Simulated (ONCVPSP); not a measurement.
# Pseudopotential generation for Te: ONCV, PBE

Task: generate the file, and judge it by its errors in other configurations, its logarithmic derivatives, its ghosts and its cutoff.

Program: ONCVPSP 4.0.1. Reference atom: PBE, scalar-relativistic, spherical and spin-unpolarised. All values are calculated.

### 1 The atom and the settings

Typed settings, in words:

| Item | Value |
| --- | --- |
| element | tellurium (Te, Z = 52) |
| type | optimised norm-conserving Vanderbilt (ONCV) |
| frozen core | [Kr] |
| valence charge | 16 |
| reference configuration | 4d10 5s2 5p2 (charge +2) |
| partial waves | 5s: rc 1.45 bohr, ncon 3, nbas 7, qcut 3.7 1/bohr, 3 projectors, debl 1.4 Ha; 5p: rc 1.85 bohr, ncon 5, nbas 10, qcut 4.4 1/bohr, 2 projectors, debl 3.4 Ha; 4d: rc 1.20 bohr, ncon 4, nbas 9, qcut 14.4 1/bohr, 2 projectors, debl 0.8 Ha |
| local potential | polynomial inside 0.80 bohr (lpopt 5, dvloc0 6 Ha) |
| core correction | Teter function, fcfact 4.75, rcfact 1.35 |

### 2 Generation

Te.dat reads:

```
# ATOM AND REFERENCE CONFIGURATION
# atsym  z   nc   nv     iexc    psfile
  Te 52.00    8    3        4      upf
#
#   n    l    f
    1    0    2.00
    2    0    2.00
    2    1    6.00
    3    0    2.00
    3    1    6.00
    3    2   10.00
    4    0    2.00
    4    1    6.00
    4    2   10.00
    5    0    2.00
    5    1    2.00
#
# PSEUDOPOTENTIAL AND OPTIMIZATION
# lmax
    2
#
#   l,   rc,      ep,       ncon, nbas, qcut
    0    1.45    0.00    3    7    3.70
    1    1.85    0.00    5   10    4.40
    2    1.20    0.00    4    9   14.40
#
# LOCAL POTENTIAL
# lloc, lpopt,  rc(5),   dvloc0
    4    5    0.80    6.00
#
# VANDERBILT-KLEINMAN-BYLANDER PROJECTORs
# l, nproj, debl
    0    3    1.40
    1    2    3.40
    2    2    0.80
#
# MODEL CORE CHARGE
# icmod, fcfact, rcfact
    3    4.75    1.35
#
# LOG DERIVATIVE ANALYSIS
# epsh1, epsh2, depsh
   -4.00    5.00    0.02
#
# OUTPUT GRID
# rlmax, drl
    6.00    0.01
#
# TEST CONFIGURATIONS
# ncnf
    4
# nvcnf
#   n    l    f
    3
    4    2   10.00
    5    0    2.00
    5    1    4.00
#
    3
    4    2   10.00
    5    0    2.00
    5    1    3.00
#
    3
    4    2   10.00
    5    0    2.00
    5    1    1.00
#
    3
    4    2   10.00
    5    0    1.00
    5    1    5.00
#
```

Started as:

```sh
$ oncvpsp.x < Te.dat > Te.out
```

The output, Te.out (without the consistency checks and plot data):

```text
ONCVPSP  (Optimized Norm-Conservinng Vanderbilt PSeudopotential)
scalar-relativistic version 4.0.1

#   n    l    f        energy (Ha)
    1    0    2.00    -1.1630806E+03
    2    0    2.00    -1.7896724E+02
    2    1    6.00    -1.6072726E+02
    3    0    2.00    -3.6190166E+01
    3    1    6.00    -3.0261581E+01
    3    2   10.00    -2.1299928E+01
    4    0    2.00    -6.7551219E+00
    4    1    6.00    -4.9179157E+00
    4    2   10.00    -2.2412486E+00
    5    0    2.00    -1.2022540E+00
    5    1    2.00    -8.1967105E-01

Reference configufation results
  iterations    22
  all-electron total energy (Ha)   -6.79346532D+03

Begin loop to  construct optimized pseudo wave functions
and semi-local pseudopoentials for all angular momenta

   Wellstate for l =  0  n =  6
     eigenvalue =   0.1977
     asymptotic potential =   0.6977
     half-point radius =  2.4936

   Wellstate for l =  0  n =  7
     eigenvalue =   1.5977
     asymptotic potential =   2.0977
     half-point radius =  3.2241

Calculating optimized projector #   1

 for l=   0

    Fraction of norm inside rc  0.194267
    Optimizing pswf for qcut=   3.71 a_B^-1,  ecut=   6.88 Ha
    Residual kinetic energy error=  5.68D-03 Ha

    Energy error per electron        Cutoff
         Ha          eV             Ha
         0.01000     0.27211        5.70
         0.00100     0.02721       58.87
         0.00010     0.00272       78.91
         0.00001     0.00027      134.24

Calculating optimized projector #   2

 for l=   0

    Fraction of norm inside rc  0.062389
    Optimizing pswf for qcut=   3.71 a_B^-1,  ecut=   6.88 Ha
    Residual kinetic energy error=  6.42D-03 Ha

    Energy error per electron        Cutoff
         Ha          eV             Ha
         0.01000     0.27211        6.37
         0.00100     0.02721        9.07
         0.00010     0.00272       93.02
         0.00001     0.00027      114.42

Calculating optimized projector #   3

 for l=   0

    Fraction of norm inside rc  0.055849
    Optimizing pswf for qcut=   3.71 a_B^-1,  ecut=   6.88 Ha
    Residual kinetic energy error=  3.01D-02 Ha

    Energy error per electron        Cutoff
         Ha          eV             Ha
         0.01000     0.27211        7.95
         0.00100     0.02721       10.00
         0.00010     0.00272       59.24
         0.00001     0.00027      143.90

   Wellstate for l =  1  n =  7
     eigenvalue =   2.5803
     asymptotic potential =   3.0803
     half-point radius =  3.0894

Calculating optimized projector #   1

 for l=   1

    Fraction of norm inside rc  0.274179
    Optimizing pswf for qcut=   4.39 a_B^-1,  ecut=   9.64 Ha
    Residual kinetic energy error=  6.48D-04 Ha

    Energy error per electron        Cutoff
         Ha          eV             Ha
         0.01000     0.27211        4.62
         0.00100     0.02721        7.99
         0.00010     0.00272       85.93
         0.00001     0.00027      101.09

Calculating optimized projector #   2

 for l=   1

    Fraction of norm inside rc  0.076099
    Optimizing pswf for qcut=   4.39 a_B^-1,  ecut=   9.64 Ha
    Residual kinetic energy error=  2.12D-02 Ha

    Energy error per electron        Cutoff
         Ha          eV             Ha
         0.01000     0.27211       26.44
         0.00100     0.02721      112.58
         0.00010     0.00272      127.10
         0.00001     0.00027      139.12

WARNING wellstate: negative energy specified for n= 5 l=  2
WARNING scattering state with energy  0.25000000
WARNING will be used for the first projector

   Wellstate for l =  2  n =  6
     eigenvalue =   0.2500
     asymptotic potential =   0.7500
     half-point radius =  5.1920

Calculating optimized projector #   1

 for l=   2

    Fraction of norm inside rc  0.764008
    Optimizing pswf for qcut=  14.42 a_B^-1,  ecut= 103.93 Ha
    Residual kinetic energy error=  8.85D-09 Ha

    Energy error per electron        Cutoff
         Ha          eV             Ha
         0.01000     0.27211       43.97
         0.00100     0.02721       56.41
         0.00010     0.00272       68.17
         0.00001     0.00027       78.11

Calculating optimized projector #   2

 for l=   2

    Fraction of norm inside rc  0.027095
    Optimizing pswf for qcut=  14.42 a_B^-1,  ecut= 103.93 Ha
    Residual kinetic energy error=  6.46D-10 Ha

    Energy error per electron        Cutoff
         Ha          eV             Ha
         0.01000     0.27211       30.74
         0.00100     0.02721       44.51
         0.00010     0.00272       57.25
         0.00001     0.00027       69.18

Construct Vanderbilt / Kleinmman-Bylander projectors

B matrix Hermiticity error, ll=   0
   1   2    9.3235E-05
   1   3   -1.9030E-04
   2   3    5.7355E-05

  Orthonormal projector coefficients -5.4666E+01  1.9343E+01  7.2463E+00

B matrix Hermiticity error, ll=   1
   1   2   -2.1801E-04

  Orthonormal projector coefficients  1.5527E+01  2.8974E+00

B matrix Hermiticity error, ll=   2
   1   2   -2.7369E-04

  Orthonormal projector coefficients  3.7601E+00  6.6851E-01

Model core correction analysis
  based on d2Exc/dn_idn_j

d2excae - all-electron derivatives

   -2.502549D-02   -7.288980D-03   -4.274209D-03
   -7.288491D-03   -3.033984D-02   -2.777973D-02
   -4.273728D-03   -2.777834D-02   -3.021813D-02

d2excps - pseudofunction derivatives with no core correction

   -3.982994D-02   -8.773894D-03   -4.861747D-03
   -8.773251D-03   -3.156591D-02   -2.863355D-02
   -4.861237D-03   -2.863229D-02   -3.074420D-02

rms 2nd derivative error    5.027811E-03

rmatch, rhocmatch    0.8202   18.8091

Teter function model core charge with specified parameters

d2excps - pseudofunction derivatives with core correction

   -2.784803D-02   -8.257335D-03   -4.668063D-03
   -8.256834D-03   -3.115835D-02   -2.840726D-02
   -4.667578D-03   -2.840583D-02   -3.061433D-02

rms 2nd derivative error    1.143428E-03

Pseudoatom total energy  -94.467562

Diagnostic tests using Vanderbilt-Kleinman-Bylander pseudopotentials
  1 or more projectors used as specified by nproj input data

   l    rcore       rmatch      e in        delta e   norm test  slope test

   0   1.4565997   1.5008252  -1.2022540  -0.0000879   0.9999645   1.0003260
run_diag: lschvkbbe ERROR   2   1   0  60  1.97746022E-01  1.27971420E-01
   0   1.4565997   1.5008252   0.1977460  -0.0697746   0.0530362   0.0605445
run_diag: lschvkbbe ERROR   3   1   0  60  1.59774602E+00  1.38797142E+00
   0   1.4565997   1.5008252   1.5977460  -0.2097746   0.1301901   0.1529256

   1   1.8503737   1.9065550  -0.8196710   0.0000018   1.0000725   1.0000463
   1   1.8503737   1.9065550   2.5803290   0.0000045   1.0003106   1.0003106

   2   1.2028316   1.2393522  -2.2412486  -0.0000002   1.0002071   1.0002509
   2   1.2028316   1.2393522   0.2500000   0.0000602   1.0004853   1.0004853

 Testing for bound ghosts
   n   l    E NL Schr. Eq   E Basis Diag.   E Cutoff

       0                       -6.848006    162.85  WARNING - GHOST(-)
   1   0       -1.202342       -1.192595    162.85

       1                       -1.924705    145.38  WARNING - GHOST(-)
   2   1       -0.819669       -0.815703    145.38

   3   2       -2.241249       -2.240897    306.71

 Testing for highly-localized positive-energy ghosts
       l    <radius>/rc     E Basis Diag.   E Cutoff

       0        0.958000        7.363415    162.85  WARNING - GHOST(+)

       0        0.227696       24.031742    162.85  WARNING - GHOST(+)

Test configuration 0

   n   l     f        eae           eps        diff
   1   0  2.0000-1163.08063762
   2   0  2.0000 -178.96723614
   2   1  6.0000 -160.72726474
   3   0  2.0000  -36.19016583
   3   1  6.0000  -30.26158127
   3   2 10.0000  -21.29992836
   4   0  2.0000   -6.75512185
   4   1  6.0000   -4.91791573
   4   2 10.0000   -2.24124864   -2.24124881   -1.74D-07
   5   0  2.0000   -1.20225398   -1.20234189   -8.79D-05
   5   1  2.0000   -0.81967105   -0.81966929    1.75D-06

    Total energies and differences
      AE_ref= -6.79346532D+03  AE_tst= -6.79346532D+03  dif=  0.00D+00
      PS_ref= -9.44675621D+01  PS_tst= -9.44675621D+01  dif= -4.26D-14
      PSP excitation error=  4.26D-14

Test configuration 1

   n   l     f        eae           eps        diff
   1   0  2.0000-1162.35542702
   2   0  2.0000 -178.24669001
   2   1  6.0000 -160.00617970
   3   0  2.0000  -35.47180848
   3   1  6.0000  -29.54318162
   3   2 10.0000  -20.58152409
   4   0  2.0000   -6.04114043
   4   1  6.0000   -4.20445660
   4   2 10.0000   -1.53071796   -1.53511772   -4.40D-03
   5   0  2.0000   -0.55523108   -0.55532243   -9.14D-05
   5   1  4.0000   -0.21877984   -0.21870869    7.12D-05

    Total energies and differences
      AE_ref= -6.79346532D+03  AE_tst= -6.79448158D+03  dif= -1.02D+00
      PS_ref= -9.44675621D+01  PS_tst= -9.54840449D+01  dif= -1.02D+00
      PSP excitation error=  2.19D-04

Test configuration 2

   n   l     f        eae           eps        diff
   1   0  2.0000-1162.69189848
   2   0  2.0000 -178.58157394
   2   1  6.0000 -160.34125294
   3   0  2.0000  -35.80595409
   3   1  6.0000  -29.87734254
   3   2 10.0000  -20.91568308
   4   0  2.0000   -6.37386034
   4   1  6.0000   -4.53702394
   4   2 10.0000   -1.86233163   -1.86507904   -2.75D-03
   5   0  2.0000   -0.86152193   -0.86163953   -1.18D-04
   5   1  3.0000   -0.50283714   -0.50282024    1.69D-05

    Total energies and differences
      AE_ref= -6.79346532D+03  AE_tst= -6.79412405D+03  dif= -6.59D-01
      PS_ref= -9.44675621D+01  PS_tst= -9.51264678D+01  dif= -6.59D-01
      PSP excitation error=  1.73D-04

Test configuration 3

   n   l     f        eae           eps        diff
   1   0  2.0000-1163.51337061
   2   0  2.0000 -179.39520717
   2   1  6.0000 -161.15576470
   3   0  2.0000  -36.61586663
   3   1  6.0000  -30.68732196
   3   2 10.0000  -21.72568818
   4   0  2.0000   -7.17609758
   4   1  6.0000   -5.33824560
   4   2 10.0000   -2.65840698   -2.65445410    3.95D-03
   5   0  2.0000   -1.56894548   -1.56870759    2.38D-04
   5   1  1.0000   -1.16154976   -1.16126096    2.89D-04

    Total energies and differences
      AE_ref= -6.79346532D+03  AE_tst= -6.79247682D+03  dif=  9.88D-01
      PS_ref= -9.44675621D+01  PS_tst= -9.34789089D+01  dif=  9.89D-01
      PSP excitation error= -1.58D-04

Test configuration 4

   n   l     f        eae           eps        diff
   1   0  2.0000-1162.40812514
   2   0  2.0000 -178.29854128
   2   1  6.0000 -160.05785348
   3   0  2.0000  -35.52435785
   3   1  6.0000  -29.59569651
   3   2 10.0000  -20.63399246
   4   0  2.0000   -6.09306515
   4   1  6.0000   -4.25598683
   4   2 10.0000   -1.58011853   -1.58593755   -5.82D-03
   5   0  1.0000   -0.58277305   -0.58298327   -2.10D-04
   5   1  5.0000   -0.23902505   -0.23893764    8.74D-05

    Total energies and differences
      AE_ref= -6.79346532D+03  AE_tst= -6.79414146D+03  dif= -6.76D-01
      PS_ref= -9.44675621D+01  PS_tst= -9.51436705D+01  dif= -6.76D-01
      PSP excitation error= -3.57D-05
```

Run time: 7.4 s. Hardware: 1 thread of Intel Xeon Platinum 8259CL at 2.50GHz, shared host.

The projector energies used in the d channel were -2.241, 0.250 Ha; the program set a typed value aside.

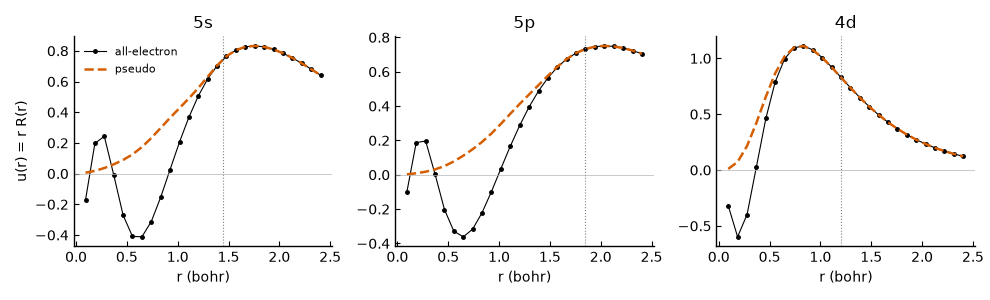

All-electron and pseudo partial waves (5s, 5p, 4d), with the matching radii dotted. The curves join 26 sampled radii, too few to resolve the innermost nodes.

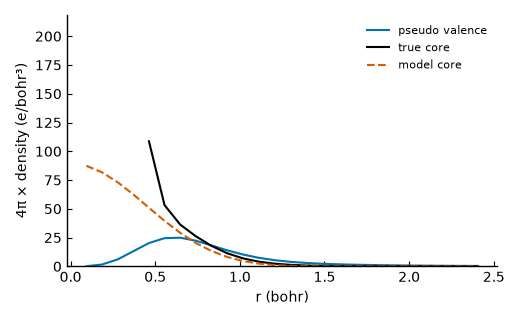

Valence density, true core and model core. The true core is left out near the nucleus, where the program caps it.

### 3 Transferability, from the output's test configurations

Excitation and ionisation energies from 4d10 5s2 5p2, with the error of the potential.

```csv
valence configuration,charge,ΔE all-electron (eV),error AE − PS (meV)
4d10 5s2 5p4,0,-27.654,+6.0
4d10 5s2 5p3,+1,-17.925,+4.7
4d10 5s2 5p1,+3,26.898,-4.3
4d10 5s1 5p5,0,-18.399,-1.0
```

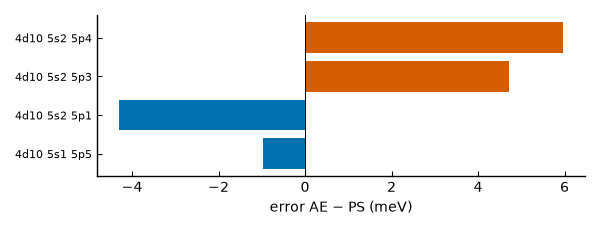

Error of the potential in each test configuration.

### 4 Logarithmic derivatives

Taken from the files of the generation run. The phase is arctan(r·R′/R) of the radial function R, unwrapped, with energies in Ha. A pole is an energy at which the radial function vanishes at the test radius. The pseudo phase is shifted by a multiple of π to meet the all-electron one at the reference energy. Levels narrower than the energy grid can be missing from the poles. The last column is the largest difference on the grid between −0.5 and +0.5 Ha.

```tsv
channel	radius (bohr)	reference (Ha)	poles AE	poles PS	window around the reference with phases within 0.05 rad (Ha)	largest difference near zero (rad)
s	1.47	-1.20	none	none	the whole range	0.000
p	1.87	-0.82	2.18	-1.92, 2.18	-1.8 to 4.7	0.001
d	1.22	-2.24	-0.31	-0.31	the whole range	0.000
```

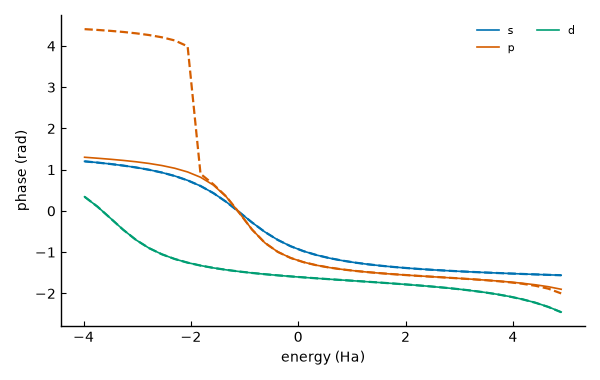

All-electron (solid) and pseudo (dashed) phases against energy.

### 5 Plane-wave cutoff and ghosts

Read off the output, the cutoffs (Ha) at which the residual kinetic energy of the hardest occupied pseudo-wave falls to 1 and 0.1 mHa per electron: 59 Ha and 86 Ha.

The program's own ghost test: GHOST(-) flagged for s at -186.3 eV, p at -52.4 eV; GHOST(+) flagged for s at 200.4 eV, s at 653.9 eV.

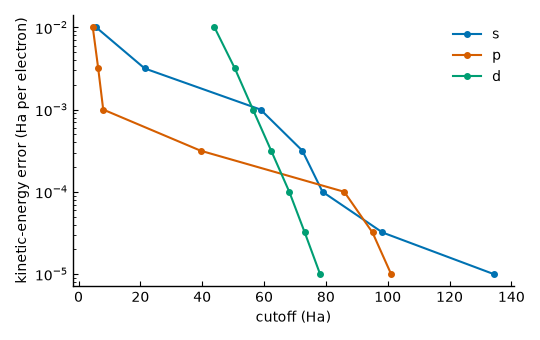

Convergence profile of the first projector's wave in each channel.

### 6 What came out

| quantity | value |
| --- | --- |
| cutoffs for 1 and 0.1 mHa per electron, occupied waves | 59 Ha and 86 Ha |
| bound ghosts | s at -186.34 eV, p at -52.37 eV |
| GHOST(+) flags | s at 200 eV, s at 654 eV |
| largest test error (AE − PS) | +6.0 meV, for 4d10 5s2 5p4 |
| largest phase difference near zero energy, channels read | 0.001 rad |
| rms error of d²Exc/dn², without and with the model core | 5.03 and 1.14 mHa |
| projector energies reset by the program | d: -2.241, 0.250 Ha |

It has a bound ghost (s, p), a state that the atom doesn't have, and that rules the file out. Close by lies the frozen 4s level (-183.8 eV). By total energies transferability is good: the largest error is 6.0 meV on 27.7 eV, for 4d10 5s2 5p4. Atomic tests can pass in spite of a ghost, since they solve only for the levels asked. The potential is hard: the looser tolerance needs 59 Ha. Near zero energy the phases of the channels with partial waves agree within 0.001 rad. The pseudo curves have a pole with no partner nearby in the atom's: p at -1.92 Ha. The program also flags highly localised states, GHOST(+) (s).
